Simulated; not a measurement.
## 1T-GeS2 bilayer, AA: gap against applied field, fitted and tested on a withheld row

System: 1T-GeS2 bilayer, AA, 4 S and 2 Ge in the cell. Cell as run: a = 3.374, b = 3.374, c = 26.299 Å, angles 90.0, 90.0, 120.0°, 6 atoms. From the study “1T-GeS2 bilayer (AA) in a perpendicular field”.

Method: plane-wave DFT, PBEsol-D3(BJ), built-in PAW; response to a field along the normal, atoms held. The program's warnings: xc potential rough in thin density. Semilocal functionals give gaps that are too small, and excitons are not included. The field series itself is without spin-orbit coupling.

The smaller of the gaps on the path and on the k-mesh, counted as 0 under 0.03 eV.

The table, with one value held back:

```tsv
applied field (V/Å)	gap (eV)
-0.25	0.5296
-0.03	0.5755
0	0.5762
0.03	0.5755
0.15	?
0.25	0.5296
```

Q: Fit the rows given and predict the gap at applied field = 0.15 V/Å.

**Law.** A field shifts band edges to first order where they sit on different layers and to second order through mixing, so the gap is fitted as a parabola in the field. In symbols, E_g = c0 + c1 F + c2 F², with gap in eV.

**Fit.** Least squares on 5 rows gives c0 = 0.576181, c1 = 0 and c2 = -0.745292.

```tsv
applied field (V/Å)	computed	fit	computed − fit
-0.25	0.5296	0.52960	0.00000
-0.03	0.5755	0.57551	-0.00001
0	0.5762	0.57618	0.00002
0.03	0.5755	0.57551	-0.00001
0.25	0.5296	0.52960	0.00000
```

The linear term is 0 eV per V/Å and the quadratic one -0.745 eV per (V/Å)².

**Prediction.** At applied field = 0.15 V/Å the law predicts 0.55941 eV. The computed value is 0.5582 eV, 0.00121 below the prediction (0.2 % of it). The row lies between fitted rows, so this is an interpolation. The miss is 110 times the rms residual of the fit, 0.00001.

So the prediction fails: the law follows the fitted rows but not this one.

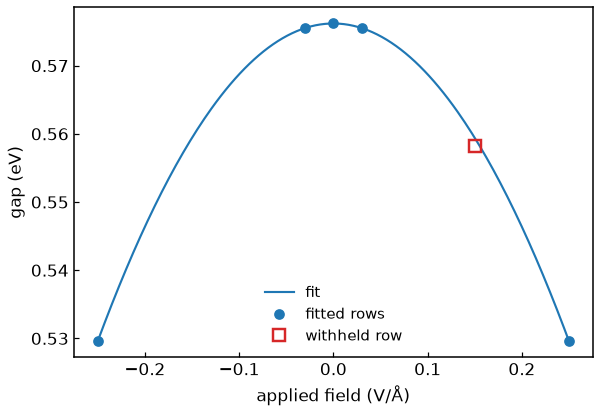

The rows, the fitted law and the withheld row.

Wall times in the study that this comes from, which may hold more runs than are used here (PBEsol-D3(BJ), GeS2, 6 atoms, k-mesh 18×18×1, cutoff 420 eV), all on 4 threads of Arm Neoverse V2, shared host:

| run | runs | wall time |
| --- | --- | --- |
| SCF, bands and DOS | 2 | 23 to 25 s each |
| SCF and bands | 4 | 15 to 16 s each |

[Logs are printed without paths, hosts, clocks, repeated set-up lines and the standing remarks that a program may print on its own settings, such as how far it seeks lower states.]

[Hosts, paths, dates, database ids (printed as entryN), source tags and the programs' standing remarks are cut or masked in the printed files.]

[Maps of the electrostatic potential energy from the program leave out the sawtooth potential of an applied field or a dipole correction, so their vacuum need not be flat; planar profiles and work functions include it.]
